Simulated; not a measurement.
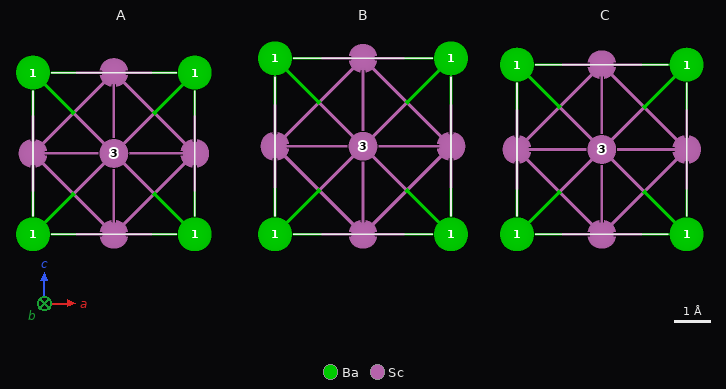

3 geometries from one relaxation of crystalline BaSc$_{3}$ (built on the Cu3Au (L1_2)_221 type) (coarse preliminary run), in shuffled order. Style: ball-and-stick. Shown: the cell of the calculation, along the b axis.

Case: Cu3Au (L1_2) type (Pm-3m, No. 221).

The calculation used an electronic-structure code, DFT PBE, scalar-relativistic, plane waves, PAW. Settings: plane-wave cutoff 420 eV; k-point mesh 4 × 4 × 4; occupations gaussian; smearing width 0.1 eV; no spin polarisation; cell and atoms relaxed; force threshold 0.04 eV/Å; at most 70 steps.

Put them in the order of the run, from the start to the converged end.

Answer. A, C, B. They are steps 0, 1, 4, at +0.876 eV per cell of the calculation, +0.165 eV per cell of the calculation relative to the last. No atom moves by more than 0.005 Å relative to the cell. The drawn cell changes as follows: a = b = c 4.537 → 4.937 Å (+8.8 %); the volume changes by +28.8 %. Among the contacts that change: Ba–Sc 3.208 → 3.491 Å, Sc–Sc 3.208 → 3.491 Å. The space group stays Pm-3m (No. 221). After 3 accepted moves (4 points after the start) the energy has fallen by 0.876 eV per cell of the calculation. All forces vanish by symmetry, so only the cell relaxes. The pressure goes from 12.16 to 0.11 GPa. The SCF was repeated once at an unchanged geometry on a basis and grid sized afresh for the cell, which shifted the energy by 2.8 meV per cell of the calculation at most. The run took 8.2 s on 1 thread of Intel(R) Xeon(R) 6975P-C (Granite Rapids), on a shared host, peak memory 0.41 GiB.
